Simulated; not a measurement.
System: ZnS, space group P6_3mc (No. 186) (cell built by us, not taken from a database).

Starting cell:
```xyz
4
Lattice="3.6532 0.0000 0.0000 -1.8266 3.1638 0.0000 0.0000 0.0000 6.3999" Properties=species:S:1:pos:R:3 pbc="T T T"
Zn    0.0000    2.1092    0.0435
Zn    1.8266    1.0546    3.2434
S     0.0000    2.1092    2.3565
S     1.8266    1.0546    5.5565
```

Calculation: Born effective charges by linear response at the zone centre, in units of the proton charge, Cartesian axes of the given cell; DFT, r2SCAN, plane waves, PAW. Level: r2SCAN, no spin polarisation.

| setting | value |
| --- | --- |
| periodic directions | 3 |
| potentials | PAW |
| wave cutoff | 500 eV |
| k mesh | 6×6×4 |

What does the calculation give for the mean Born effective charge of each atom? The cases: Zn 1; Zn 2; S 1; S 2.

All are equal in size, 1.90 e, and the charges add up to 0.00 e. Zn 1, Zn 2, S 1 and S 2 are equally anisotropic; for Zn 1: its diagonal components run from 1.82 to 2.04 e.

```tsv
atom	mean Born effective charge (e)	Born charge xx (e)	Born charge zz (e)
Zn 1	1.90	1.824	2.045
Zn 2	1.90	1.824	2.045
S 1	-1.90	-1.824	-2.045
S 2	-1.90	-1.824	-2.045
```

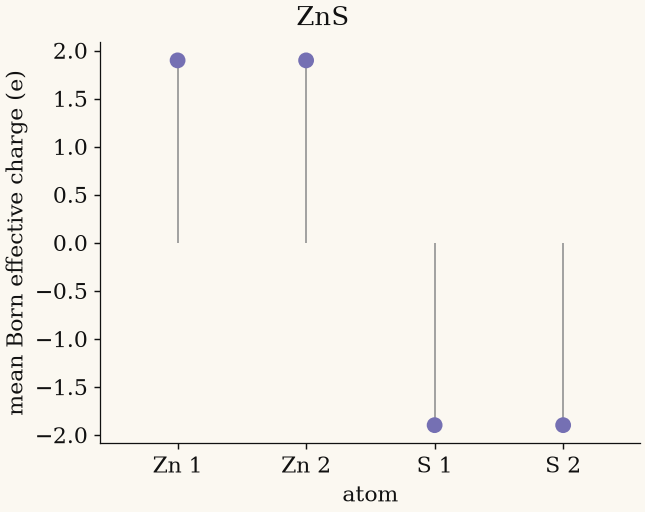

The run behind this (4 atoms in its input) needed 98 s (wall time) on 2 threads of AMD EPYC 7R13 (Zen 3), with a peak memory of 1.4 GiB. Launch command: `dft run input.yaml --threads 2 --pin off --max-ram 18432MiB --backend cpu --events-out ev --progress --plain --runs-dir out`. The host was shared, and the program was a development build.
